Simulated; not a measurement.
# Lattice dynamics of ScAs (model cell, started as CsCl type), part 2 of 2

Task: relax ScAs (model cell, started as CsCl type), then find its harmonic phonons.

DFT PBE, scalar-relativistic, plane waves, PAW; PAW set soft_1.

So far. Step 3 (Relaxing to small forces for the phonons): The forces vanish by symmetry and the pressure is -0.010 GPa, within the tolerances set. The cell now holds 19.48 Å³/atom. The relaxed cell has a = 3.390 Å (conventional setting).

The structure was built from a prototype and need not be the compound's stable phase.

## 4. Modes at Γ

The zone centre comes first: it holds the modes that light can see, as far as symmetry allows. No field response is asked, since the mesh shows no gap.

Contents of input.yaml:

```yaml
crystal:
  lattice:
    - [3.3902362257, 0.0, 0.0]
    - [0.0, 3.3902362257, 0.0]
    - [0.0, 0.0, 3.3902362257]
  atoms:
    - { symbol: Sc, position: [0.0, 0.0, 0.0] }
    - { symbol: As, position: [0.5, 0.5, 0.5] }
kpoints:
  mp_grid: { grid: [12, 12, 12] }
hamiltonian:
  xc: pbe
  pseudopotentials: { kind: paw, paw: { folder: soft_1 } }
scf:
  occupations: { method: methfessel_paxton, width: 0.2 }
output:
  eigenvalues: true
phonons:
  method: dfpt
```

The run is started by

```
$ dft run input.yaml --threads 4 --pin off --max-ram 10240MiB --backend cpu --events-out ev --progress --plain --runs-dir out
```

Numbers of over 12 decimals in the logs are rounded to 6 here.

Output:

```text
[...]
Crystal: 2 atoms, lattice volume = 38.966 Å³
Basis set: ecut = 420 eV, 751 PW (Γ), exchange–correlation on 48×48×48 points (8 copies of the dense FFT grid, shifted against one another)
Bands: 17, of which v1, the nominal top of the filled ones, is band 13 counted from 1 (12 counted from 0)
Symmetry: 48 space group operations
k-points: 196 of 1728 (irreducible under 8 space group operations, time reversal used)
[...]
SCF iter   1: F=—  HF=-6994.049094 eV  |F-HF|=—  |Δ(HF+E_count)|=         —  Δρ=4.68e-2  dr2=1.43e0  ethr=3.10e-3  ⟨swp⟩=5.0  Hψ=13652  notcnv=0
[...]
SCF iter   9: F=-6993.738272 eV  HF=-6993.738272 eV  |F-HF|=0.00e0  |Δ(HF+E_count)|=  8.73e-11  S|Δr|=    0.00e0  Δρ=2.76e-8  dr2=2.00e-13  ethr=1.00e-12  ⟨swp⟩=5.1  Hψ=14153  notcnv=0
[...]
SCF 1 converged in 9 iterations: F = -6993.738272 eV  dr2 = 2.00e-13
[...]
DFPT response loops at Γ: preconditioner auto → Kerker (q_TF=auto, 2.550 Å⁻¹) (partly filled bands, converged f_vac=0.000); β = 1.00, the filter's whole step (`scf.mixing.beta` (0.50) is not read by the response loops under this deck's `scf.mixing.preconditioner`; to damp them name `kerker` or `kerker_dos`, under which they read `scf.mixing.beta`, and type it under 1.00, their step now; both keys bind the ground state too); Broyden in place of MSR1
SCF converged after 9 iterations
[...]
Free energy (F): -6993.738272 eV
[...]
Internal energy: -6993.739837 eV  (E = F + TS)
E sigma→0 (E₀):  -6993.738664 eV
Entropy (-TS):   0.001565 eV (0.783 meV/atom)
Fermi energy:    11.942920 eV
[...]
--- Band table (eV; the first three rows and the last of 196) ---
  k-point 0: bands = [... 9 lower, -0.4392, 11.2674, 11.2674, 12.3125, 12.3125, 12.3125, 14.3139, 14.3139]
  k-point 1: bands = [... 9 lower, -0.3642, 10.6998, 11.3103, 12.1928, 12.1928, 12.4652, 14.3250, 14.4899]
  k-point 2: bands = [... 9 lower, -0.1469, 9.5309, 11.4324, 11.9256, 11.9256, 12.8491, 14.3555, 14.9295]
  k-point 195: bands = [... 9 lower, 3.2478, 7.7583, 7.7583, 7.7583, 15.0178, 15.0178, 15.0178, 15.2683]
--- Phonons (Γ-DFPT): 2 representative perturbations + reference, on 196 of 1728 k-points (Σ response iterations 6) ---
  k mesh reduced under 8 symmetry operations, with k and −k counted as one. Each operation leaves every solved perturbation unchanged. A smaller set is not used because it would not reduce the number of displacements times k-points to solve
  ASR residual: 7.002e-6 → 0.000e0 eV/Å²; symmetrization residual: 4.086e-6 eV/Å²
  ASR residual per site (eV/Å²): 7.00e-6 7.56e-8
  Γ frequencies (cm⁻¹): 0.00 0.00 0.00 116.77 116.77 116.77
  non-analytic LO–TO correction: not included (Born effective charges unavailable; polar crystals: no LO–TO splitting at Γ)
```

The job ended after 7.4 s (4 threads of Arm Neoverse V2, shared host; peak memory 0.67 GiB).

Numbers from this step:

* sum-rule residual before enforcement: 7.00e-6 eV/Å²
* point group: m-3m
* highest optical mode at the zone centre (no LO-TO term): 116.8 cm⁻¹
* lowest optical zone-centre mode: 116.8 cm⁻¹

Patterns of degenerate modes are one choice out of their space. The modes at Γ (shares of kinetic energy by element, %):

```tsv
mode	frequency (cm⁻¹)	symmetry	Sc %	As %
1	0.0	acoustic	38	62
2	0.0	acoustic	38	62
3	0.0	acoustic	38	62
4	116.8	T1u	62	38
5	116.8	T1u	62	38
6	116.8	T1u	62	38
```

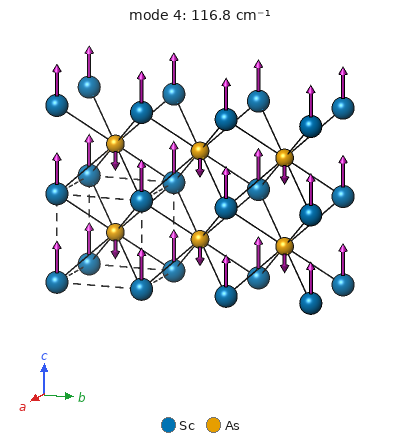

Displacement patterns of mode 4 at Γ; arrows are exaggerated. 1×3×2 cells are drawn. Some periodic images of atoms are drawn too.

Before it was imposed, the acoustic sum rule was missed by 7.0e-6 eV/Å². Small misses are needed for a sound result but don't prove that mesh and cutoff are converged. The lowest optical mode is real, 117 cm⁻¹.

## 5. Response at finite wavevector

Stability and thermal properties need the whole zone. Linear response on a 4×4×4 q mesh gives force constants as far as a supercell of that size would.

input.yaml: that of step 4 with these lines changed.

```diff
@@ -19 +19,8 @@
   method: dfpt
+  qmesh: [4, 4, 4]
+  temperatures: { t_max: 1000, t_step: 50 }
+  qpath:
+    path:
+      - [[0.0, 0.0, 0.0], [0.0, 0.5, 0.0], [0.5, 0.5, 0.0], [0.0, 0.0, 0.0], [0.5, 0.5, 0.5], [0.0, 0.5, 0.0]]
+      - [[0.5, 0.5, 0.5], [0.5, 0.5, 0.0]]
+    npoints: 10
```

Output:

```text
[...]
Crystal: 2 atoms, lattice volume = 38.966 Å³
Basis set: ecut = 420 eV, 751 PW (Γ), exchange–correlation on 48×48×48 points (8 copies of the dense FFT grid, shifted against one another)
Bands: 17, of which v1, the nominal top of the filled ones, is band 13 counted from 1 (12 counted from 0)
Symmetry: 48 space group operations
k-points: 84 of 1728
[...]
SCF iter   1: F=—  HF=-6994.049105 eV  |F-HF|=—  |Δ(HF+E_count)|=         —  Δρ=4.68e-2  dr2=1.43e0  ethr=3.10e-3  ⟨swp⟩=5.0  Hψ=5850  notcnv=0
[...]
SCF iter   9: F=-6993.738272 eV  HF=-6993.738272 eV  |F-HF|=9.09e-13  |Δ(HF+E_count)|=  8.37e-11  S|Δr|=    0.00e0  Δρ=2.74e-8  dr2=1.99e-13  ethr=1.00e-12  ⟨swp⟩=5.1  Hψ=6054  notcnv=0
[...]
SCF 1 converged in 9 iterations: F = -6993.738272 eV  dr2 = 1.99e-13
[...]
SCF iter   1: F=—  HF=-6993.738271 eV  |F-HF|=—  |Δ(HF+E_count)|=         —  Δρ=3.39e-7  dr2=2.12e-11  ethr=1.95e-8  ⟨swp⟩=2.9  Hψ=9774  notcnv=0
eigensolver tolerance schedule: the retry pair's looser diagonalisation over-reported the residual by 240026.83 of it (diagonalisation noise at an unbounded share of the residual, at the tolerance the schedule requests for it); recorded, not acted on — ethr = c·dr2/N_el stays at c = 1.0e-1
[...]
SCF iter   2: F=—  HF=-6993.738272 eV  |F-HF|=—  |Δ(HF+E_count)|=   1.16e-6  S|Δr|=    0.00e0  Δρ=2.34e-7  dr2=1.26e-11  ethr=1.00e-12  ⟨swp⟩=2.8  Hψ=2831  notcnv=0
SCF iter   3: F=-6993.738272 eV  HF=-6993.738272 eV  |F-HF|=7.28e-12  |Δ(HF+E_count)|=  3.64e-12  S|Δr|=    0.00e0  Δρ=1.29e-7  dr2=3.55e-12  ethr=1.00e-12  ⟨swp⟩=2.5  Hψ=3226  notcnv=0
SCF 2 converged in 3 iterations: F = -6993.738272 eV  dr2 = 3.55e-12
phonons: the bands overlap, so this run is a metal and interpolates without the dipole-dipole term. If the crystal is really an insulator or semiconductor, its LO-TO splitting is missing
NSCF: frozen V_eff on 84 k-points
[...]
DFPT response loops at q = (0, 0, 0) (fractional): preconditioner auto → Kerker (q_TF=auto, 2.550 Å⁻¹) (partly filled bands, converged f_vac=0.000); β = 1.00, the filter's whole step (`scf.mixing.beta` (0.50) is not read by the response loops under this deck's `scf.mixing.preconditioner`; to damp them name `kerker` or `kerker_dos`, under which they read `scf.mixing.beta`, and type it under 1.00, their step now; both keys bind the ground state too); Broyden in place of MSR1
[...]
SCF converged after 9 iterations
[...]
Free energy (F): -6993.738272 eV
[...]
Internal energy: -6993.739837 eV  (E = F + TS)
E sigma→0 (E₀):  -6993.738664 eV
Entropy (-TS):   0.001565 eV (0.783 meV/atom)
Fermi energy:    11.942920 eV
[...]
--- Band table (eV; the first three rows and the last of 84) ---
  k-point 0: bands = [... 9 lower, -0.4392, 11.2674, 11.2674, 12.3125, 12.3125, 12.3125, 14.3139, 14.3139]
  k-point 1: bands = [... 9 lower, -0.3642, 10.6998, 11.3103, 12.1928, 12.1928, 12.4652, 14.3250, 14.4899]
  k-point 2: bands = [... 9 lower, -0.1469, 9.5309, 11.4324, 11.9256, 11.9256, 12.8491, 14.3555, 14.9295]
  k-point 83: bands = [... 9 lower, 3.2478, 7.7583, 7.7583, 7.7583, 15.0178, 15.0178, 15.0178, 15.2683]
--- Phonons (Γ-DFPT): 2 representative perturbations + reference (Σ response iterations 6) ---
  ASR residual: 1.250e-5 → 0.000e0 eV/Å²; symmetrization residual: 2.035e-6 eV/Å²
  ASR residual per site (eV/Å²): 1.25e-5 3.73e-6
  Γ frequencies (cm⁻¹): 0.00 0.00 0.00 116.77 116.77 116.77
--- Phonons (arbitrary-q DFPT): 10 irreducible q on the 4×4×4 mesh ---
  q = [0.0000, 0.0000, 0.0000] (star 1, of the zone-centre solve; hermiticity 2.89e-6, symmetrization 3.55e-11): -0.00 -0.00 0.00 116.77 116.77 116.77
  q = [0.0000, 0.0000, 0.2500] (star 6, 4 solved perturbations in 1848 linear systems a pass and spin channel, the states on 588 of 1728 k-point pairs; hermiticity 1.04e-6, symmetrization 2.09e-12): -94.59 -94.59 86.82 86.82 119.13 151.48
[...]
q = [0.0000, 0.2500, -0.5000] (star 12, 6 solved perturbations on 588 of 1728 k-point pairs; hermiticity 6.76e-7, symmetrization 5.73e-8): -103.44 27.87 89.01 103.07 153.55 200.51
[...]
sum rule: each row above includes the acoustic sum rule's correction from the zone centre's row sums; it moved no ω² by more than (0.27 cm⁻¹)²
  mesh force constants: q→R imaginary residual 2.79e-18; ASR residual 1.250e-5 → 0.000e0 eV/Å²; symmetrization residual 2.665e-15 eV/Å²
  interpolated dispersion: 62 rows × 6 modes
  density of states and harmonic sums: on the 20×20×20 q-mesh, interpolated from the force constants of a 4×4×4 supercell (no non-analytic term)
  largest difference from the sums on the solved wave vectors: F 5.67e-2 eV, S 8.28e-5 and C_V 2.61e-5 eV/K
  zero-point energy: 0.036722 eV/cell   skipped modes (ω ≤ 0): 320, of them read as no rigid motion or as one in doubt: 317 (1.099e0 modes/cell left out, lowest -139.42 cm⁻¹)   left out of the sums: 1.83e-1 of the cell's modes: C_V's classical limit lies that fraction below 3 k_B per atom; for a crystal, a wire or a layer, F and S can be off by more, and a phonons.interpolated_qmesh denser along its periods is the remedy for the sampling
```

It took 3.6 min on 4 threads; peak memory 1.9 GiB.

Numbers from this step:

| Property | Result |
| --- | --- |
| sum-rule residual before enforcement | 1.25e-5 eV/Å² |
| lowest frequency on the path | -139.4 cm⁻¹ |
| highest frequency on the path or at a solved wavevector | 201.6 cm⁻¹ |
| lowest mode on the q mesh (acoustic modes at Γ apart) | -139.4 cm⁻¹ |

Frequencies (cm⁻¹) solved at each irreducible wavevector; negative means imaginary. Frequencies by wavevector, by row:

```tsv
q in reciprocal lattice units	star	mode 1	mode 2	mode 3	mode 4	mode 5	mode 6
0 0 0	1	0	0	0	116.8	116.8	116.8
0 0 0.25	6	-94.6	-94.6	86.8	86.8	119.1	151.5
0 0 -0.5	3	-139.4	-139.4	52	52	158.2	192.9
0 0.25 0.25	12	-97.3	84.6	88.7	98.7	120.8	172.1
0 0.25 -0.5	12	-103.4	27.9	89	103.1	153.6	200.5
0 -0.5 -0.5	3	-138.9	-104.3	79.6	79.6	199.4	199.4
0.25 0.25 0.25	8	75.8	75.8	101.5	137.6	145.5	145.5
0.25 0.25 -0.5	12	68.4	78.7	100.4	111.9	154.7	199.7
0.25 -0.5 -0.5	6	70.6	105.8	105.8	115.2	189.4	189.4
-0.5 -0.5 -0.5	1	114.8	114.8	114.8	174.9	174.9	174.9
```

Interpolated from a 4×4×4 q mesh. The phonon branches at the labelled points (cm⁻¹):

```tsv
point	branch 1	branch 2	branch 3	branch 4	branch 5	branch 6
Γ	0	0	0	117	117	117
X	-139	-139	52	52	158	193
M	-139	-104	80	80	199	199
Γ	0	0	0	117	117	117
R	115	115	115	175	175	175
X	-139	-139	52	52	158	193
jump to R	115	115	115	175	175	175
M	-139	-104	80	80	199	199
```

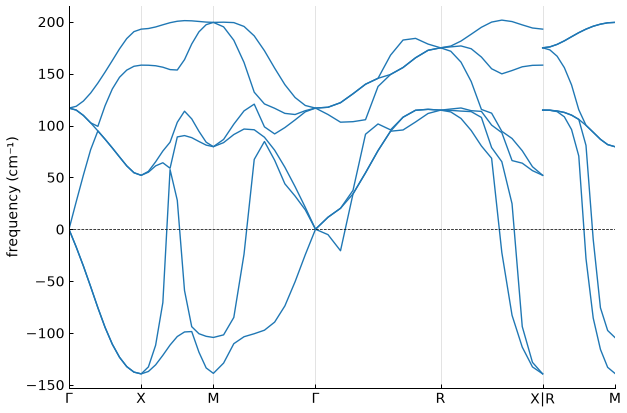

Phonon branches along the path.

The phonon density of states has structure finer than the step of the table below, so its rows give means over 25 cm⁻¹, whole bins alone (the curve runs from -138 to 202 cm⁻¹). Peaks (cm⁻¹: height): -97.5: 0.0199, 112.5: 0.0643, 152.5: 0.0332, 197.5: 0.0488.

Tetrahedra on a 20×20×20 mesh, mean over bins of 5 cm-1. Interpolated from a 4×4×4 q mesh. Table of phonon density of states by wavenumber; means over each step:

```tsv
wavenumber (cm⁻¹)	phonon density of states (1/cm⁻¹/cell)
-125	0.00441
-100	0.0145
-75	0.0114
-50	0.00698
-25	0.00461
0	0.00416
25	0.00473
50	0.0110
75	0.0300
100	0.0529
125	0.0256
150	0.0229
175	0.0245
```

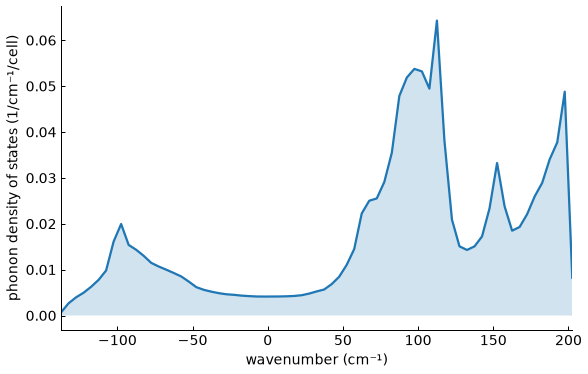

Phonon density of states against wavenumber.

The partial phonon density of states has structure finer than the step of the table below, so its rows give means over 20 cm⁻¹, whole bins alone (the curve runs from -149 to 217 cm⁻¹). Peaks (cm⁻¹: height): As 67.3: 0.0246, 94.9: 0.0447, 113.3: 0.0444, 152.3: 0.0188; Sc -95.9: 0.0177, -73.0: 0.0121, -27.0: 0.0065, 97.2: 0.0149, 196.0: 0.0394.

Phonopy on the run's constants, 17x17x17 mesh, Gaussian sigma 2.6 cm-1. Interpolated from a 4×4×4 q mesh. Partial phonon density of states against wavenumber; means over each step; values in 1/cm⁻¹/cell:

```tsv
wavenumber (cm⁻¹)	As	Sc
-120	0.00116	0.00486
-100	0.00295	0.0134
-80	0.00309	0.00951
-60	0.00263	0.00577
-40	0.00221	0.00180
-20	0.00241	0.00423
0	0.00104	0.00115
20	0.00149	0.00159
40	0.00270	0.00309
60	0.0148	0.00511
80	0.0259	0.00738
100	0.0405	0.0132
120	0.0248	0.00932
140	0.00994	0.00790
160	0.00951	0.0135
180	0.00294	0.0248
200	0.00157	0.0225
```

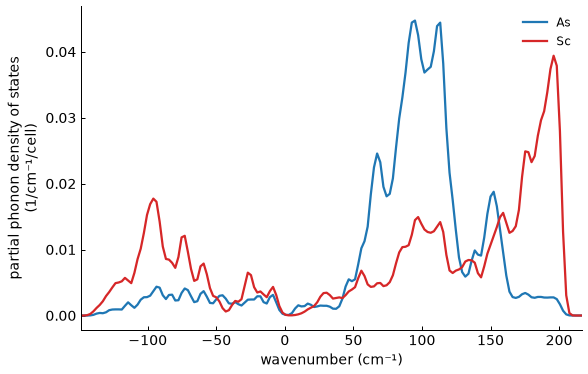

Partial phonon density of states, plotted against wavenumber.

Second derivatives of the energy by pair, one row for each kind of neighbour of each atom listed. Each entry sums the pair over the periodic images of the supercell that the q mesh stands for, and in a polar crystal it holds the long-range dipole part too. Force constants by pair, by row:

```tsv
atom	neighbour	distance (Å)	third of the trace (eV/Å²)	along the pair's line (eV/Å²)
Sc1	itself	0	2.442	–
Sc1	As	2.936	-0.2606	-0.7233
Sc1	Sc	3.39	-0.482	-1.855
Sc1	Sc	4.795	0.0562	0.0124
Sc1	As	5.622	0.0343	0.0258
Sc1	Sc	5.872	0.1099	0.3843
Sc1	Sc	6.78	-0.0977	-0.0858
Sc1	As	7.389	0.0017	-0.0018
As2	itself	0	2.733	–
As2	Sc	2.936	-0.2606	-0.7233
As2	As	3.39	-0.0396	-1.021
As2	As	4.795	0.0288	0.0657
As2	Sc	5.622	0.0343	0.0258
As2	As	5.872	-0.1698	-0.2529
As2	As	6.78	-0.2165	-0.2367
As2	Sc	7.389	0.0017	-0.0018
```

Symmetry leaves 10 wavevectors to solve. The lowest mode among them, the acoustic zeros apart, lies at q = (0, 0, -0.5) and is imaginary, 139.4i cm⁻¹, so the energy falls along it.

## 6. Summary of results

```json
{"space group after relaxation (within 0.01 Å)": "Pm-3m", "volume per atom": "19.5 Å³", "electronic character": "no gap on this mesh", "highest optical mode at the zone centre (no LO-TO term)": "117 cm⁻¹", "lowest optical zone-centre mode": "117 cm⁻¹", "lowest mode on the q mesh (acoustic modes at Γ apart)": "-139 cm⁻¹", "highest frequency on the path or at a solved wavevector": "202 cm⁻¹", "imaginary modes on the 4×4×4 q mesh": "yes"}
```

In words: Modes are clearly imaginary (beyond 10i cm⁻¹) at 5 of the 10 irreducible wavevectors, most at q = (0, 0, -0.5) (139.4i cm⁻¹), so this structure is not a minimum of the energy. The optical modes at Γ form one degenerate level at 117 cm⁻¹. With no gap, or one that is small against the smearing, the frequencies hang on the k mesh and the smearing, most of all near Kohn anomalies. The starting cell was built on a prototype and not taken from a measurement, so the phase need not exist. These are harmonic frequencies at zero temperature: anharmonic shifts, linewidths and thermal expansion are left out.

[Logs are printed without paths, hosts, clocks, repeated set-up lines and the standing remarks that a program may print on its own settings, such as how far it seeks lower states.]

[Hosts, paths, dates, database ids (printed as entryN), source tags and the programs' standing remarks are cut or masked in the printed files.]
